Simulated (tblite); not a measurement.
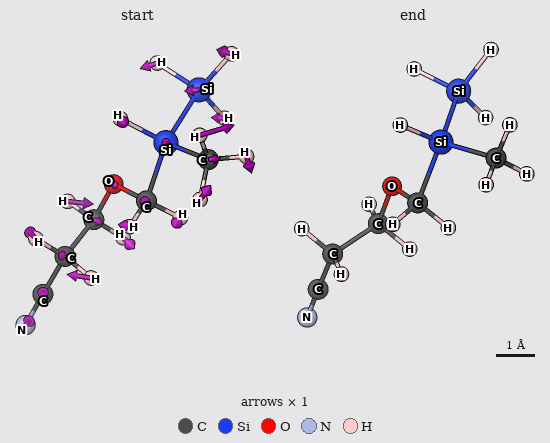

The structure of C$_{5}$H$_{13}$NOSi$_{2}$ before (left) and after (right) a relaxation, at one scale. The purple arrows give the displacements, at their true length.

A ball-and-stick model, seen from a free direction.

Level of theory: tblite, GFN2-xTB geometry optimisation, gas phase. 

Summarise the run.

Answer. An H atom moves most after the best rigid fit: 1.06 Å. By element the largest moves are H 1.06 Å, N 0.60 Å, Si 0.43 Å, C 0.41 Å, O 0.20 Å. Some distances before and after: Si–Si 2.210 → 2.316 Å, C–H 1.135 → 1.087 Å, C–O 1.376 → 1.421 Å, C–C 1.501 → 1.543 Å. Among the angles between lasting bonds that change: Si–Si–H 108.0° → 116.0°, H–Si–H 113.3° → 105.8°, Si–C–H 107.6° → 113.4°. Among other motions, groups turn about C–Si by about 35°, C–Si by about 25°. After 150 geometry steps the energy has fallen by 59.9 kJ/mol. The run took 2.6 s on 1 thread of Arm Neoverse N1 (shared host).
